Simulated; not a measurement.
**C₂H₉OSi···H: density, localisation and related maps**

Input file:

```
crystal:
  periodic: [false, false, false]
  atoms:
    - {symbol: Si, position_ang: [-0.110384, 0.169157, 0.206964]}
    - {symbol: H, position_ang: [1.502233, -0.358863, -0.307641]}
    - {symbol: C, position_ang: [-0.558339, -1.543927, 0.797745]}
    - {symbol: C, position_ang: [-0.470777, 0.633270, -1.573997]}
    - {symbol: H, position_ang: [-1.100417, 1.053594, 0.933876]}
    - {symbol: H, position_ang: [1.799081, 0.465329, 0.471337]}
    - {symbol: O, position_ang: [1.244808, 1.023645, 1.242443]}
    - {symbol: H, position_ang: [-1.644172, -1.653891, 0.857098]}
    - {symbol: H, position_ang: [-0.155280, -1.698313, 1.802316]}
    - {symbol: H, position_ang: [-0.147713, -2.318318, 0.147928]}
    - {symbol: H, position_ang: [-1.545741, 0.771505, -1.720775]}
    - {symbol: H, position_ang: [0.015286, 1.583877, -1.817192]}
    - {symbol: H, position_ang: [-0.096027, -0.115980, -2.273698]}
    - {symbol: H, position_ang: [1.267442, 1.988915, 1.233696]}
basis:
  gaussian: {orbitals: def2-TZVPP}
hamiltonian: {xc: pbe0, dispersion: d4}
output: {orbitals: {seedname: orbitals}}
```

Launched as:

```sh
dft run in.yaml --threads 8 --pin off --events-out ev --progress --plain --max-ram 19148MiB
```

A transition-state structure; geometry: PBE0-D4/def2-TZVP.

The calculation used an electronic-structure code, RKS PBE0-D4/def2-TZVPP.

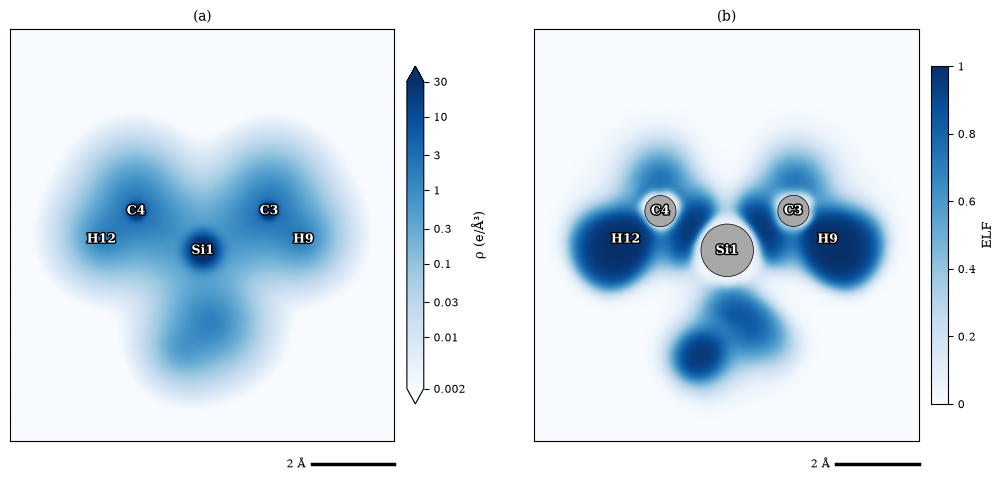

Figure 1. (a) electron density; (b) electron localisation function on the plane of atoms C3, Si1 and C4. Grey discs cover the atomic cores in the ELF map.

**What does the map show?**

- Atoms in the plane: Si, C and H.
- C–Si (1.87 Å): ρ at the midpoint is about 0.98 e/Å³; the ELF peaks at about 0.95 between the atoms: a shared electron pair.
- C–H (1.09 Å): the density is about 1.9 e/Å³ at the midpoint; the ELF climbs to about 1 towards the hydrogen, as it does in any bond to H; a covalent bond by its length.

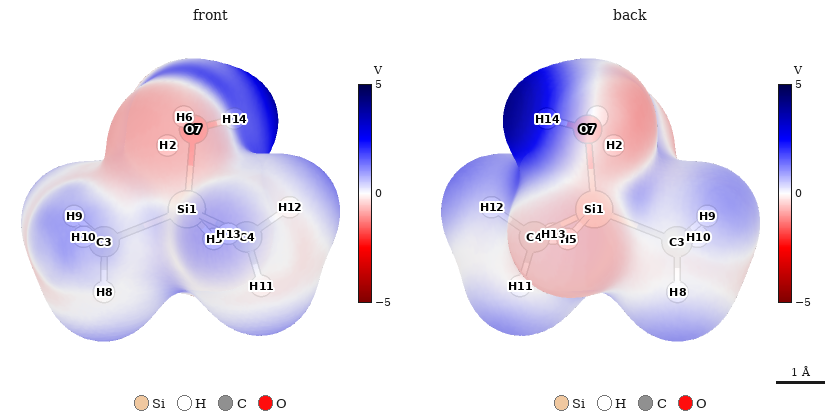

Figure 2. The molecular electrostatic potential painted on the density surface at 0.004 e/bohr³, seen from the front and from behind; the colour scale runs from red (negative) to blue (positive).

**Which sites attract a positive test charge, and which a negative one?**

A positive charge is drawn to the negative regions and a negative charge to the positive ones. The most negative region (about −0.9 V, or −21 kcal/mol for a unit charge) lies over O7, the most positive (about +3.9 V, or +90 kcal/mol for a unit charge) over H14.

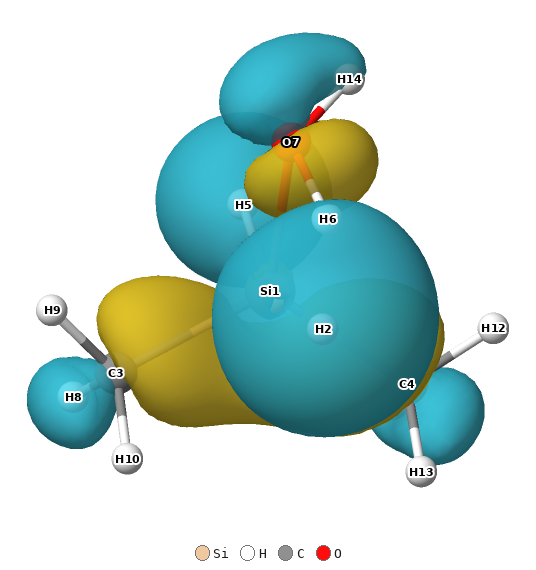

Figure 3. The HOMO at ±0.1 Å⁻³ᐟ² (yellow and cyan are the two phases), seen at a tilt.

**Describe this orbital and give its energy.**

It lies mainly on H2 (about 25 %), Si1 (about 20 %), O7 (about 10 %), H5 (about 10 %), C4 (about 10 %) and C3 (about 10 %). Its energy is −7.01 eV.

Timing: a run of the PBE0-D4/def2-TZVPP calculation behind this (14 atoms in its input) took 4 s on 8 threads of Intel Xeon at 2.5 GHz. The host was shared with other jobs. The program was a development build.
